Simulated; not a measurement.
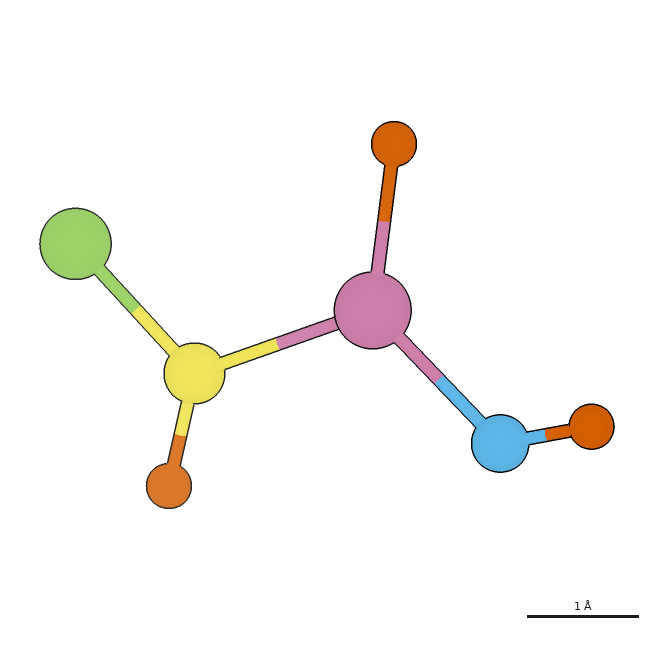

Ball-and-stick drawing of a structure. Colours: oxygen blue, aluminium pink, carbon yellow, sulfur green, hydrogen orange.

Computed geometry: PBE0-D4/def2-TZVP optimisation. No frequency run is at hand to confirm it as a minimum.

Describe the molecule.

It has 7 atoms: 1 carbon, 3 hydrogen, 1 aluminium, 1 oxygen and 1 sulfur (CH3AlOS). The point group is Cs. All atoms lie on one plane. Coordination: 1 O bent; 1 Al trigonal planar; 1 C trigonal planar.

The parts below concern this one geometry. Atoms keep their numbers from picture to picture.

## Geometry

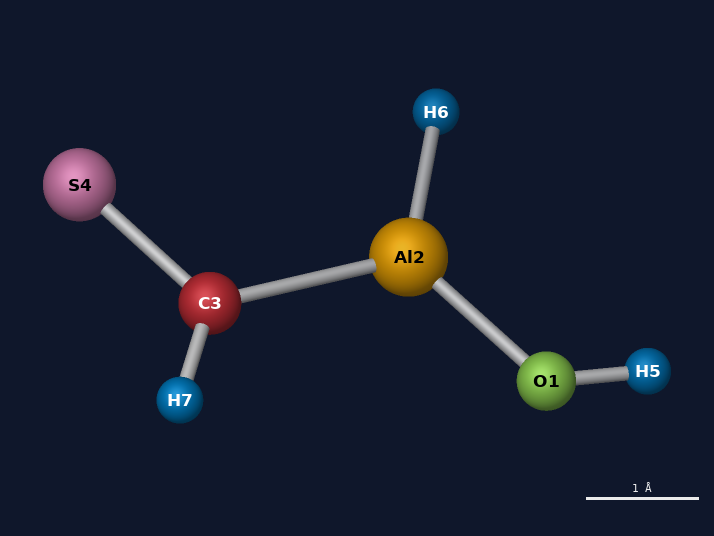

The atoms are numbered. No frequency run is at hand to confirm it as a minimum.

Give these bond angles: Al2–O1–H5, O1–Al2–C3, O1–Al2–H6, C3–Al2–H6, Al2–C3–S4, Al2–C3–H7, S4–C3–H7.

```tsv
angle	degrees
Al2–O1–H5	124.4
O1–Al2–C3	116.5
O1–Al2–H6	122.7
C3–Al2–H6	120.8
Al2–C3–S4	115.6
Al2–C3–H7	126.3
S4–C3–H7	118.1
```

## Dipole moment

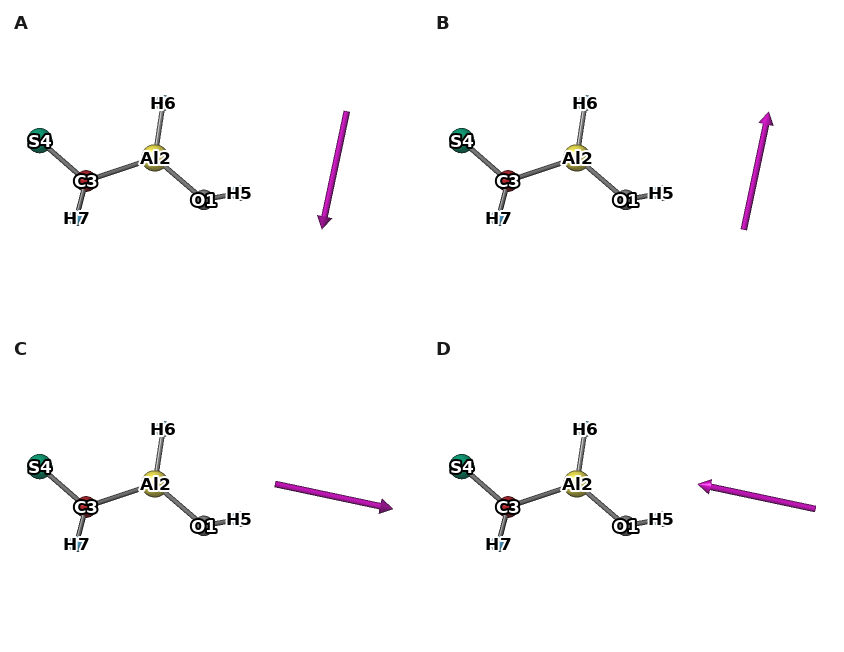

The same molecule four times, each with an arrow. No frequency run is at hand to confirm it as a minimum. Level of theory: RKS PBE0-D4/def2-TZVP.

Which arrow points along the dipole moment, from the negative to the positive end?

C. The dipole moment is 1.92 D; it points from the side of S4 to the side of H5 (the outermost atoms at the two ends).

## Electronic properties

No frequency run is at hand to confirm it as a minimum. Properties computed with RKS PBE0-D4/def2-TZVPP.

What does the calculation give?

- HOMO energy (Kohn–Sham orbital): −6.28 eV
- LUMO energy (Kohn–Sham orbital): −2.89 eV
- HOMO–LUMO gap: 3.39 eV
- dispersion correction: −11.3 kJ/mol

## Charges

The questions are on Mulliken charges. No frequency run is at hand to confirm it as a minimum. Method: RKS PBE0-D4/def2-TZVP.

Which atom carries the highest charge (most positive or least negative)?

Al2 (0.49 e).

And the lowest?

O1 (−0.55 e).

Give the Mulliken charges atom by atom.

```tsv
atom	value (e)
O1	−0.55
Al2	0.49
C3	−0.22
S4	−0.13
H5	0.32
H6	−0.08
H7	0.16
```

Mulliken values depend strongly on the basis set and can even reverse the polarity of a bond.

Wall times with 7 atoms in the input: PBE0-D4/def2-TZVPP, 2.9 s; PBE0-D4/def2-TZVP, 30 s. They ran on 2 threads of Arm Neoverse V1. Launch command: `dft run in.yaml --threads 2 --pin off --events-out ev --progress --plain --max-ram 4352MiB`. Each time covers all that its run computed. The hosts were shared, and the program was a development build.
